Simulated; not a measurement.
# Density of states of glassy 63SiO₂-10K₂O-17ZnO-10CaO (mol %)

Glassy 63SiO₂-10K₂O-17ZnO-10CaO (mol %). The cell has 142 atoms. It was melted and quenched with a classical force field, then relaxed with the functional used here. A PBE calculation by the program (a plane-wave cutoff of 420 eV and the Γ point alone). The curves show what each element contributes.

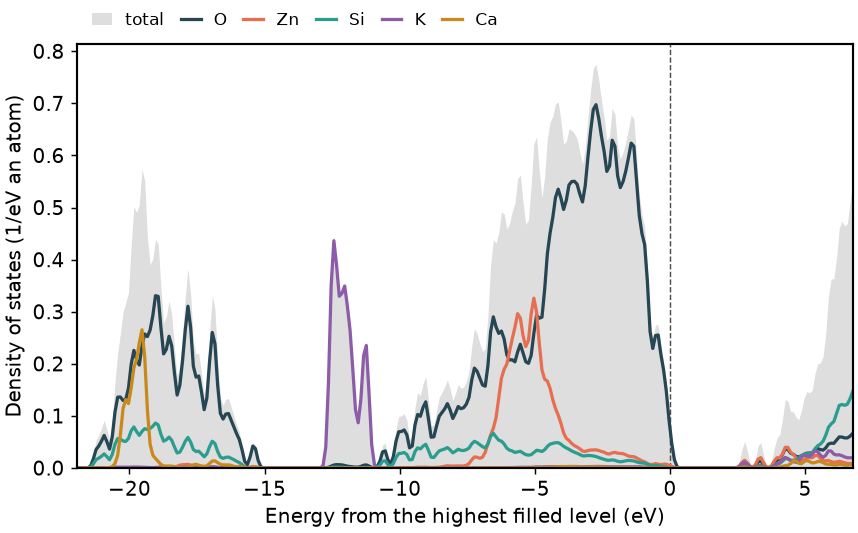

Filled and empty levels are 2.8 eV apart. Only the Γ point was run; other k-points may narrow this a little. The uppermost 1.5 eV of filled states are almost all O p. The coloured curves come from projections on atomic orbitals, which miss part of the empty states. PBE as a rule gives too small a gap. Another cell of the same composition would give somewhat different levels, above all at the edges of the gap, where single levels can stand apart from the rest.

Cost of the run (SCF and DOS, PBE, K10Ca5Zn9Si33O85, 142 atoms, k-mesh 1×1×1, cutoff 420 eV): 79 s of wall time on 4 threads of Arm Neoverse V1, shared host.
